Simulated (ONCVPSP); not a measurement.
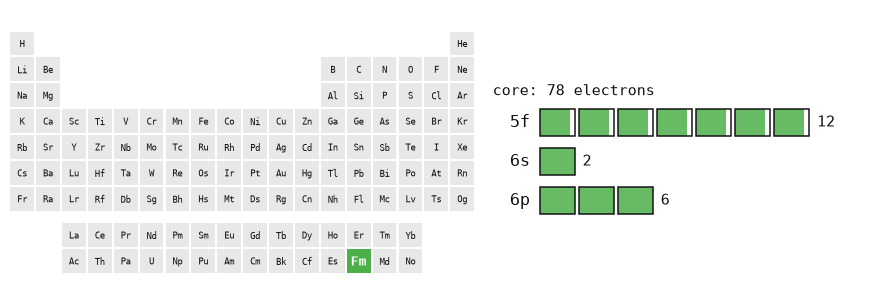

*Left, the place of fermium in the periodic table; right, the valence shells of the reference configuration: a box for each of the 2l + 1 orbitals, shaded by the share of the shell that is filled, with the electron count at the right.*

## Fm: pseudopotential generation

Fermium (Fm, Z = 100), core [Xe] 4f14 5d10, reference valence 5f12 6s2 6p6 (an ion of charge +2), valence charge 22. Level asked for: ONCV potential, BLYP, fully relativistic, made with ONCVPSP 4.0.1.

What the run reported:

- outcome: refused by the program
- hardware: 1 CPU thread, shared host

Diagnosis:

The generator stopped with the message “relatom: ldiracfb convergence ERROR n,l,kap,iter,ierr= 5 2 -3 2 60”.

Input:
```
# ATOM AND REFERENCE CONFIGURATION
# atsym  z   nc   nv     iexc    psfile
  Fm 100.00   13    3  -106131      upf
#
#   n    l    f
    1    0    2.00
    2    0    2.00
    2    1    6.00
    3    0    2.00
    3    1    6.00
    3    2   10.00
    4    0    2.00
    4    1    6.00
    4    2   10.00
    4    3   14.00
    5    0    2.00
    5    1    6.00
    5    2   10.00
    5    3   12.00
    6    0    2.00
    6    1    6.00
#
# PSEUDOPOTENTIAL AND OPTIMIZATION
# lmax
    3
#
#   l,   rc,      ep,       ncon, nbas, qcut
    0    2.20    0.00    4    8    6.70
    1    1.85    0.00    3    8    3.50
    2    1.90    0.08    4    7    5.70
    3    1.45    0.00    5    9   10.80
#
# LOCAL POTENTIAL
# lloc, lpopt,  rc(5),   dvloc0
    4    2    1.10    0.00
#
# VANDERBILT-KLEINMAN-BYLANDER PROJECTORs
# l, nproj, debl
    0    1    2.60
    1    2    0.40
    2    2    1.70
    3    2    0.40
#
# MODEL CORE CHARGE
# icmod, fcfact, rcfact
    3    2.25    1.45
#
# LOG DERIVATIVE ANALYSIS
# epsh1, epsh2, depsh
   -4.00    5.00    0.02
#
# OUTPUT GRID
# rlmax, drl
    6.00    0.01
#
# TEST CONFIGURATIONS
# ncnf
    4
# nvcnf
#   n    l    f
    4
    5    3   12.00
    6    0    2.00
    6    1    6.00
    7    0    2.00
#
    4
    5    3   12.00
    6    0    2.00
    6    1    6.00
    7    0    1.00
#
    3
    5    3   11.00
    6    0    2.00
    6    1    6.00
#
    4
    5    3   11.00
    6    0    2.00
    6    1    6.00
    7    0    2.00
#
```

Launched with:
```bash
oncvpspr.x < Fm.dat > Fm.out
```

Log (extracts):
```
ONCVPSP  (Optimized Norm-Conservinng Vanderbilt PSeudopotential)
relativistic version 4.0.1

ONCVPSP  (Optimized Norm-Conservinng Vanderbilt PSeudopotential)
relativistic version 4.0.1 03/01/2019

While it is not required under the terms of the GNU GPL, it is
suggested that you cite D. R. Hamann, Phys. Rev. B 88, 085117 (2013)
in any publication utilizing these pseudopotentials.

LXC   Exchange
LXC     Becke 88 (GGA)
LXC   Correlation
LXC     Lee, Yang & Parr (GGA)
LXC     [1] C. Lee, W. Yang, and R. G. Parr,  Phys. Rev. B 37, 785 (1988)

relatom: ldiracfb convergence ERROR n,l,kap,iter,ierr=   5   2  -3   2  60
```

Time and hardware: the ONCVPSP run behind this lasted 0.09 s of wall time on one thread (processor not recorded).
